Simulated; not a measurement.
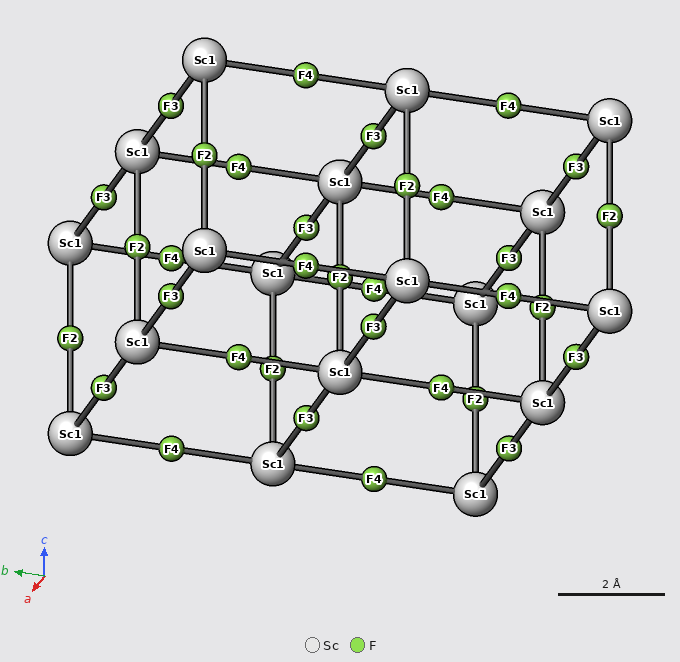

**Figure 1.** The structure as given in the input (ball-and-stick view of the cell of the calculation, repeated 2 × 2 × 1, seen at an oblique angle; atoms are numbered from 1 in the order of the input). An atom can appear more than once, as a periodic image. Near neighbours in the periodic cell (some may lie outside the picture): Sc has 6 F at 2.03 Å; F has 2 Sc at 2.03 Å.

**Geometry relaxation, with input and output: ScF$_{3}$**

- system: ScF$_{3}$ (Pm-3m, 4 atoms in the cell)
- method: DFT PBE, scalar-relativistic, plane waves, PAW, no spin polarisation

The structure was made by a generator, so it may or may not be a known phase. Figures and captions count atoms from 1; the log counts them from 0 in places.

**Input file**
```yaml
crystal:
  lattice:
    - [4.0627218816, 0.0, 0.0]
    - [0.0, 4.0627218816, 0.0]
    - [0.0, 0.0, 4.0627218816]
  atoms:
    - { symbol: Sc, position: [0.0, 0.0, 0.0] }
    - { symbol: F, position: [0.0, 0.0, 0.5] }
    - { symbol: F, position: [0.5, 0.0, 0.0] }
    - { symbol: F, position: [0.0, 0.5, 0.0] }
basis:
  ecutwfc: 420
kpoints:
  mp_grid: { grid: [6, 6, 6] }
hamiltonian:
  xc: pbe
scf:
  occupations: { method: fixed }
output:
  forces: true
  stress: true
  eigenvalues: true
relax:
  adjacent_minimum: "off"
  f_tol: 0.001
  max_steps: 60
  cell: { stress_tol: 0.01 }
```

Command:
```bash
dft run input.yaml --threads 1 --pin off --max-ram 2560MiB --backend cpu --events-out ev --progress --plain --runs-dir out
```

**The program's output**
```
Engine: dft, aarch64-unknown-linux-gnu
Pseudopotentials: kind: paw
Pseudopotential: Sc, paw, valence charge 11, recommended cutoff 420 eV (normal), Sc.paw
Pseudopotential: F, paw, valence charge 7, recommended cutoff 420 eV (normal), F.paw
Functional definition: PBE
  parameter kappa = 0.804
  parameter beta = 0.06672455060314922
  exchange = pbe_x(kappa = kappa, mu = beta*pi^2/3)
  correlation = pbe_c(beta = beta)
Crystal: 4 atoms, lattice volume = 67.058 Å³
Basis set: ecut = 420 eV, 1357 PW (Γ), exchange–correlation on 60×60×60 points (8 copies of the dense FFT grid, shifted against one another)
Bands: 20, of which v1, the nominal top of the filled ones, is band 16 counted from 1 (15 counted from 0)
Symmetry: 48 space group operations
Space group: Pm-3m (ITA 221), of the structure as read, at distance tolerance 4.1e-5 Å
k-points: 20 of 216
Non-local potential: Sc, projectors of the file, l = 0: 3, l = 1: 2, l = 2: 3, l = 3: 1
Non-local potential: F, projectors of the file, l = 0: 2, l = 1: 2, l = 2: 1
PAW form: soft (Blöchl's): semilocal exchange-correlation on the pseudo side does not see the compensation charge
PAW one-centre angular grid: Sc, 590 points (default); XC on 64 Gauss nodes
PAW one-centre angular grid: F, 110 points (default); XC on 64 Gauss nodes
Initial density: superposition of atomic densities (neutral atoms: chi_scale 0, normalization atom), corrected by the library's trained network
Initial wavefunctions: pseudopotential atomic-orbital guess
Functional: x = pbe(κ = 0.804, μ = 0.2195149727645171), c = pbe(β = 0.06672455060314922)
SCF iter   1: F=—  HF=-4568.461772 eV  |F-HF|=—  |Δ(HF+E_count)|=         —  Δρ=4.85e-4  dr2=4.28e-5  ethr=1.77e-3  ⟨swp⟩=3.5  Hψ=1656  notcnv=0  defer=24
preconditioner: auto → Resta (q_TF=auto, 2.412 Å⁻¹)  ε∞=3.1  [insulator: Δε(μ)=6.148 eV  Ē_g=16.985 eV  n_scr=18 (ndim 8)  ℏωp=24.8 eV  f_vac=0.300  ε∞_Penn≈3.1]
SCF iter   2: F=—  HF=-4568.463004 eV  |F-HF|=—  |Δ(HF+E_count)|=   1.23e-3  Δρ=2.72e-4  dr2=1.50e-5  ethr=1.34e-7  ⟨swp⟩=2.0  Hψ=908  notcnv=0  defer=33
SCF iter   3: F=—  HF=-4568.463111 eV  |F-HF|=—  |Δ(HF+E_count)|=   1.08e-4  Δρ=1.25e-4  dr2=7.54e-6  ethr=4.69e-8  ⟨swp⟩=2.5  Hψ=680  notcnv=0  defer=38
SCF iter   4: F=—  HF=-4568.463110 eV  |F-HF|=—  |Δ(HF+E_count)|=   1.23e-6  Δρ=3.08e-5  dr2=3.68e-7  ethr=2.36e-8  ⟨swp⟩=2.0  Hψ=601  notcnv=0  defer=38
iter 5 did not close the SCF: its close was put off for the readings that it lacked (scf_convergence_deferred on its scf_iter line)
SCF iter   5: F=-4568.463111 eV  HF=-4568.463111 eV  |F-HF|=3.56e-8  |Δ(HF+E_count)|=   8.93e-7  Δρ=1.11e-5  dr2=3.52e-8  ethr=1.15e-9  ⟨swp⟩=2.0  Hψ=705  notcnv=0  defer=38
SCF iter   6: F=-4568.463111 eV  HF=-4568.463111 eV  |F-HF|=3.92e-9  |Δ(HF+E_count)|=   2.39e-8  Δρ=3.49e-6  dr2=3.14e-9  ethr=1.10e-10  ⟨swp⟩=5.9  Hψ=1608  notcnv=0
SCF 1 converged in 6 iterations: F = -4568.463111 eV  dr2 = 3.14e-9
  greatest PAW one-centre occupation: 0.998 electrons in one spin orbital (limit 2), on the Sc atom at site 0 (counted from 0), in its partial waves of l = 0
relax step   1: F+E_penalty+E_count = -4568.46311078 eV  Δ(F+E_penalty+E_count) = +0.000e0 eV  max|allowed force component| = 8.768e-30 eV/Å  Δτ_max = 0.0000 Å  P = +0.022 GPa  Ω = 67.058 Å³  (6 SCF iters, dr2 threshold 1.00e-7 eV, accepted)
Crystal: 4 atoms, lattice volume = 67.069 Å³
Initial density: handed on by an earlier stage of this run
Initial wavefunctions: those handed on with the density
iter 1 solved again at ethr=9.68e-10 eV; its pass at ethr=3.10e-3 eV (dr2=3.10e-7 eV) is discarded
SCF iter   1: F=—  HF=-4568.462021 eV  |F-HF|=—  |Δ(HF+E_count)|=         —  Δρ=2.81e-5  dr2=2.34e-7  ethr=9.68e-10  ⟨swp⟩=2.0  Hψ=1843  notcnv=0
preconditioner: auto → Resta (q_TF=auto, 2.412 Å⁻¹)  ε∞=3.1  [insulator: Δε(μ)=6.146 eV  Ē_g=16.982 eV  n_scr=18 (ndim 8)  ℏωp=24.8 eV  f_vac=0.302  ε∞_Penn≈3.1]
SCF iter   2: F=—  HF=-4568.463077 eV  |F-HF|=—  |Δ(HF+E_count)|=   1.06e-3  Δρ=1.83e-5  dr2=2.27e-7  ethr=7.32e-10  ⟨swp⟩=3.0  Hψ=813  notcnv=0  defer=18
SCF iter   3: F=—  HF=-4568.463077 eV  |F-HF|=—  |Δ(HF+E_count)|=   3.30e-8  Δρ=9.32e-6  dr2=6.35e-8  ethr=7.11e-10  ⟨swp⟩=2.0  Hψ=431  notcnv=0  defer=18
SCF iter   4: F=—  HF=-4568.463077 eV  |F-HF|=—  |Δ(HF+E_count)|=   7.30e-9  Δρ=2.38e-6  dr2=2.35e-9  ethr=1.98e-10  ⟨swp⟩=3.0  Hψ=751  notcnv=0  defer=19
SCF iter   5: F=-4568.463077 eV  HF=-4568.463077 eV  |F-HF|=2.61e-10  |Δ(HF+E_count)|=  4.42e-10  Δρ=1.43e-6  dr2=8.75e-10  ethr=3.69e-12  ⟨swp⟩=6.0  Hψ=1689  notcnv=0
SCF 2 converged in 5 iterations: F = -4568.463077 eV  dr2 = 8.75e-10
relax step   2: F+E_penalty+E_count = -4568.46307671 eV  Δ(F+E_penalty+E_count) = +3.407e-5 eV  max|allowed force component| = 1.818e-29 eV/Å  Δτ_max = 0.0000 Å  P = +0.006 GPa  Ω = 67.069 Å³  energy of the carried Pulay correction = -3.502e-5 eV  (5 SCF iters, dr2 threshold 1.18e-9 eV, accepted)
Initial wavefunctions: pseudopotential atomic-orbital guess (no wavefunctions were taken with the density)
iter 1 solved again at ethr=1.00e-9 eV; its pass at ethr=3.10e-3 eV (dr2=3.21e-7 eV) is discarded
SCF iter   1: F=—  HF=-4568.462021 eV  |F-HF|=—  |Δ(HF+E_count)|=         —  Δρ=2.69e-5  dr2=2.08e-7  ethr=1.00e-9  ⟨swp⟩=3.0  Hψ=2866  notcnv=0  defer=30
preconditioner: auto → Resta (q_TF=auto, 2.412 Å⁻¹)  ε∞=3.1  [insulator: Δε(μ)=6.145 eV  Ē_g=16.981 eV  n_scr=18 (ndim 8)  ℏωp=24.8 eV  f_vac=0.302  ε∞_Penn≈3.1]
SCF iter   2: F=—  HF=-4568.463077 eV  |F-HF|=—  |Δ(HF+E_count)|=   1.06e-3  Δρ=1.87e-5  dr2=1.47e-7  ethr=6.49e-10  ⟨swp⟩=3.2  Hψ=853  notcnv=0  defer=30
SCF iter   3: F=—  HF=-4568.463077 eV  |F-HF|=—  |Δ(HF+E_count)|=   1.99e-8  Δρ=8.62e-6  dr2=2.62e-8  ethr=4.59e-10  ⟨swp⟩=2.9  Hψ=632  notcnv=0  defer=30
SCF iter   4: F=—  HF=-4568.463077 eV  |F-HF|=—  |Δ(HF+E_count)|=   1.39e-9  Δρ=5.17e-6  dr2=7.90e-9  ethr=8.17e-11  ⟨swp⟩=1.6  Hψ=417  notcnv=0  defer=30
SCF iter   5: F=—  HF=-4568.463077 eV  |F-HF|=—  |Δ(HF+E_count)|=   3.22e-9  Δρ=1.58e-6  dr2=7.60e-10  ethr=2.47e-11  ⟨swp⟩=2.3  Hψ=502  notcnv=0  defer=30
SCF iter   6: F=—  HF=-4568.463077 eV  |F-HF|=—  |Δ(HF+E_count)|=  3.04e-10  Δρ=7.12e-7  dr2=1.50e-10  ethr=2.37e-12  ⟨swp⟩=2.0  Hψ=638  notcnv=0  defer=30
SCF iter   7: F=—  HF=-4568.463077 eV  |F-HF|=—  |Δ(HF+E_count)|=  1.00e-11  Δρ=6.19e-7  dr2=1.11e-10  ethr=1.00e-12  ⟨swp⟩=1.0  Hψ=400  notcnv=0  defer=30
SCF iter   8: F=—  HF=-4568.463077 eV  |F-HF|=—  |Δ(HF+E_count)|=  2.46e-11  Δρ=4.66e-7  dr2=6.30e-11  ethr=1.00e-12  ⟨swp⟩=1.0  Hψ=400  notcnv=0  defer=30
SCF iter   9: F=—  HF=-4568.463077 eV  |F-HF|=—  |Δ(HF+E_count)|=  1.91e-11  Δρ=2.84e-7  dr2=2.33e-11  ethr=1.00e-12  ⟨swp⟩=1.0  Hψ=400  notcnv=0  defer=30
SCF iter  10: F=-4568.463077 eV  HF=-4568.463077 eV  |F-HF|=1.82e-12  |Δ(HF+E_count)|=  1.09e-11  Δρ=9.09e-9  dr2=2.75e-14  ethr=1.00e-12  ⟨swp⟩=7.8  Hψ=2061  notcnv=0
SCF 3 converged in 10 iterations: F = -4568.463077 eV  dr2 = 2.75e-14
relax step   3: F+E_penalty+E_count = -4568.46307671 eV  Δ(F+E_penalty+E_count) = -3.056e-10 eV  max|allowed force component| = 1.860e-29 eV/Å  Δτ_max = 0.0000 Å  P = +0.007 GPa  Ω = 67.069 Å³  stress off target by 7.08e-3 GPa  SCF on the basis re-selected at this cell (its energy is not comparable with the rows above)  (10 SCF iters)
```

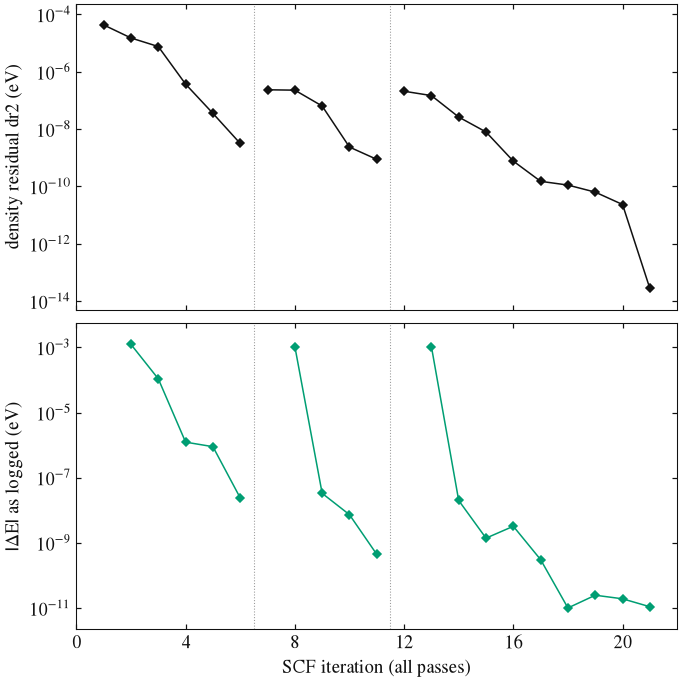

**Figure 2.** Convergence of the self-consistent field: density residual dr2 and size of the energy change against the SCF iteration. The dotted lines part the SCF passes of the relaxation: geometry steps, rejected trials and re-solves on a re-selected basis. The passes take 6, 5 and 10 iterations.

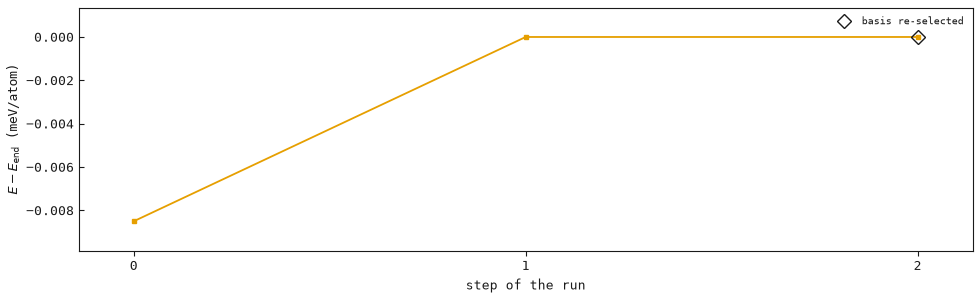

**Figure 3.** Progress of the relaxation, step by step (the first geometry is step 0 here and step 1 in the log). No atom moves by more than 0.005 Å. The lattice vectors keep their values. The space group stays Pm-3m (No. 221). After 1 geometry step the energy has risen by next to nothing (0.0 meV per atom). All forces vanish by symmetry, so only the cell relaxes. Pressure: 0.02 GPa at the start and 0.01 GPa at the end. A last SCF at the same geometry on a re-selected plane-wave basis shifts the energy by next to nothing (0.0 meV per atom).

```
basis re-selected at this cell: Δ(F+E_penalty+E_count) = -3.056e-10 eV, ΔP = +0.001 GPa vs the last step (what re-selecting the basis moved, of the pressure what is left beyond the Pulay correction that the steps carried, after the strain that the cell walked since its last selection, with what the two solves' SCF thresholds leave and, on support functions, any second-order correction that the steps lacked; it is no measure of the basis error at this ecutwfc). This SCF's stress stands 7.08e-3 GPa from its target on what of the cell is left free (relax.cell.stress_tol is 1.00e-2 GPa) and its largest allowed force component is 1.86e-29 eV/Å (relax.f_tol is 1.00e-3 eV/Å): within both
SCF converged after 10 iterations
Free energy (F): -4568.463077 eV
Harris-Foulkes:  -4568.463077 eV  (|F-HF|=1.82e-12)
Internal energy: -4568.463077 eV  (E = F + TS)
E sigma→0 (E₀):  -4568.463077 eV
Fermi energy:    -0.504931 eV
--- Per-component energies (eV) ---
  E_band       = -399.198547
  E_kinetic    = 880.781185
  E_local      = -3404.543516  (includes V_loc(G=0)·N_el)
  E_nonlocal   = 296.667434
  E_hartree    = 1288.092617
  E_xc         = -344.902397
  E_vxc        = -437.388792  (∫ρ·V_xc dr)
  E_paw        = -1555.062439  (= ΣΔE_a)
  E_vpaw       = -310.906441  (= ΣTr[D̂ρ^β])
  E_aug_tail   = 0.006347  (compensation charges beyond the density's cutoff)
  E_ewald      = -1729.502308
  E_smearing   = -0.000000  (= −TS)
  E_closure    = -0.000000  (closes the sum)
  Σ components = -4568.463077   (vs F -4568.463077, Δ=0.00e0)
--- Forces (eV/Å), atoms counted from 1 ---
  atom   1  Sc    -0.00000000    -0.00000000     0.00000000
  atom   2  F      0.00000000    -0.00000000     0.00000000
  atom   3  F      0.00000000     0.00000000     0.00000000
  atom   4  F      0.00000000     0.00000000    -0.00000000
  max |Σ_I F_I| component: 3.66e-29 eV/Å
--- Stress (GPa, compression-positive) ---
        0.007084      -0.000000       0.000000
       -0.000000       0.007084       0.000000
        0.000000       0.000000       0.007084
  P = ⅓ Tr σ = 0.0071 GPa (0.071 kbar)
--- Band table (eV; the first three rows and the last of 20) ---
  k-point 0: bands = ["-46.6889", "-25.3206", "-25.3206", "-25.3206", "-20.4848", "-20.2304", "-20.2304", "-2.2123", "-2.2123", "-2.2123", "-1.0451", "-1.0451", "-1.0451", "-1.0211", "-1.0211", "-1.0211", "5.6398", "5.6398", "5.6398", "7.1281"]
  k-point 1: bands = ["-46.6879", "-25.4155", "-25.3197", "-25.3197", "-20.4340", "-20.2292", "-20.0924", "-2.4832", "-2.1805", "-2.1805", "-1.2681", "-1.1582", "-1.1582", "-1.0724", "-1.0275", "-1.0275", "5.6484", "5.8423", "5.8423", "7.1344"]
  k-point 2: bands = ["-46.6861", "-25.5903", "-25.3180", "-25.3180", "-20.4018", "-20.2270", "-19.7549", "-3.1233", "-2.0926", "-2.0926", "-1.5602", "-1.4150", "-1.4150", "-1.1276", "-1.0236", "-1.0236", "5.6654", "6.2446", "6.2446", "7.1465"]
  k-point 19: bands = ["-46.6779", "-25.6628", "-25.6628", "-25.6628", "-19.5707", "-19.5707", "-19.5707", "-3.5292", "-3.3899", "-3.3899", "-2.6026", "-2.6026", "-2.6026", "-0.5049", "-0.5049", "-0.5049", "7.0929", "7.0929", "7.0929", "9.7989"]
--- Relaxed structure (2 steps of the walk, 2 accepted, 1 SCFs on fresh bases) ---
  F+E_penalty+E_count = -4568.46307671 eV   max|allowed force component| = 1.860e-29 eV/Å   (the final SCF, on the basis selected at the relaxed cell)
  cell:  # Å, volume = 67.0690 Å³
    - [4.062941679862923, 2.0061770254033706e-36, 0.0]
    - [2.0061770254033706e-36, 4.062941679862923, 0.0]
    - [0.0, 0.0, 4.062941679862923]
  atoms:
    - { symbol: Sc, position: [-1.8837021672160364e-41, -1.8083540805273951e-40, 0.0] }
    - { symbol: F, position: [1.3185915170512256e-40, 3.0139234675456582e-40, 0.49999999999999994] }
    - { symbol: F, position: [0.49999999999999994, -4.219492854563941e-40, 0.0] }
    - { symbol: F, position: [1.1302213003319761e-41, 0.49999999999999994, 0.0] }
```

**Trajectory as extended XYZ (Å, eV, eV/Å), 3 frames, from step=1 to step=3**
```
4
Lattice="4.0627 0.0000 0.0000 0.0000 4.0627 0.0000 0.0000 0.0000 4.0627" Properties=species:S:1:pos:R:3:forces:R:3 step=1 energy=-4568.46311 pressure_GPa=0.02
Sc    0.0000    0.0000    0.0000    0.0000   0.0000   0.0000
F     0.0000    0.0000    2.0314    0.0000   0.0000   0.0000
F     2.0314    0.0000    0.0000    0.0000   0.0000   0.0000
F     0.0000    2.0314    0.0000    0.0000   0.0000   0.0000
4
Lattice="4.0629 0.0000 0.0000 0.0000 4.0629 0.0000 0.0000 0.0000 4.0629" Properties=species:S:1:pos:R:3:forces:R:3 step=2 energy=-4568.46308 pressure_GPa=0.01
Sc    0.0000    0.0000    0.0000    0.0000   0.0000   0.0000
F     0.0000    0.0000    2.0315    0.0000   0.0000   0.0000
F     2.0315    0.0000    0.0000    0.0000   0.0000   0.0000
F     0.0000    2.0315    0.0000    0.0000   0.0000   0.0000
4
Lattice="4.0629 0.0000 0.0000 0.0000 4.0629 0.0000 0.0000 0.0000 4.0629" Properties=species:S:1:pos:R:3:forces:R:3 step=3 energy=-4568.46308 pressure_GPa=0.01
Sc    0.0000    0.0000    0.0000    0.0000   0.0000   0.0000
F     0.0000    0.0000    2.0315    0.0000   0.0000   0.0000
F     2.0315    0.0000    0.0000    0.0000   0.0000   0.0000
F     0.0000    2.0315    0.0000    0.0000   0.0000   0.0000
```

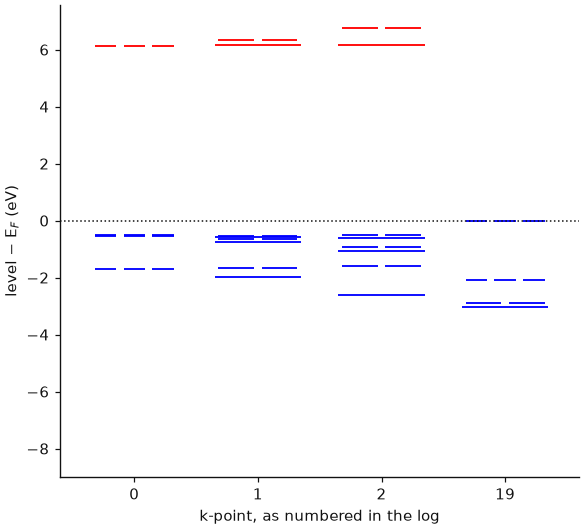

**Figure 4.** Kohn–Sham levels near the Fermi level (dotted) at the few k-points that the log prints; levels within 0.02 eV of each other stand side by side. Among these points the highest filled and lowest empty levels are 6.14 eV apart, which is the gap on the mesh.

**Key numbers**

| quantity | value |
| --- | --- |
| outcome | converged |
| space group (tolerance 0.01 Å) | Pm-3m (221) |
| electrons treated | 32 |
| free energy | −4568.4631 eV |
| Fermi energy | −0.505 eV |
| gap on the k-point mesh | 6.14 eV |
| pressure | 0.01 GPa |
| final volume | 67.07 Å³ |
| largest force (length of the vector) at the end | under 0.001 eV/Å |
| final cell | a = 4.063 Å, b = 4.063 Å, c = 4.063 Å, α = 90.00°, β = 90.00°, γ = 90.00° |
| hardware | 1 thread of Arm Neoverse N1, 54 GiB of memory available, shared host |
| wall time | 11 s |
| peak memory | 0.32 GiB |
